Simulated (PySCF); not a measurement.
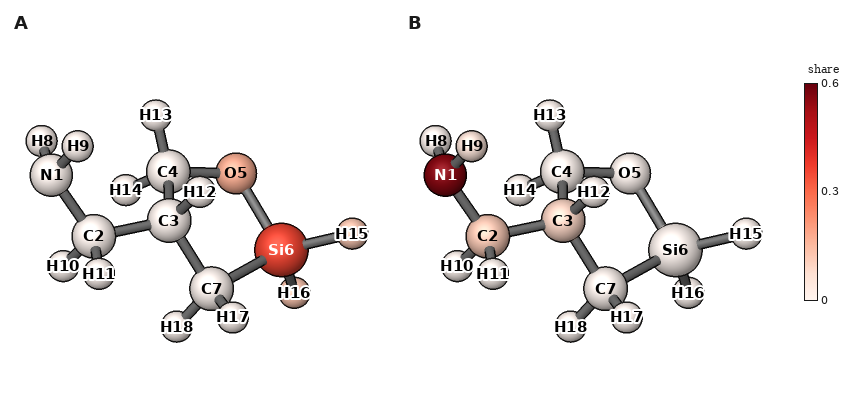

Each panel colours the atoms by their Löwdin share in one orbital (up to four of the largest shares; other atoms are shown as zero). The geometry was computed by an optimisation with PBE0-D3(BJ)/def2-SVP. No frequency run is at hand to confirm it as a minimum. Method: ωB97X-D/def2-SVPD in chloroform (IEF-PCM) (PySCF 2.14.0).

The panels show the HOMO, LUMO, in some order. Which is which?

A: LUMO, 2.16 eV; Si6 0.36, O5 0.17, H16 0.13, H15 0.12
B: HOMO, −8.84 eV; N1 0.56, C2 0.12, C3 0.09, H9 0.05

Time and hardware: the TDDFT wB97X-D/def2-SVPD run behind this (18 atoms in its input) needed 49 s on one thread of Arm Neoverse V2, with a peak memory of 1.2 GiB. The host was shared with other jobs.
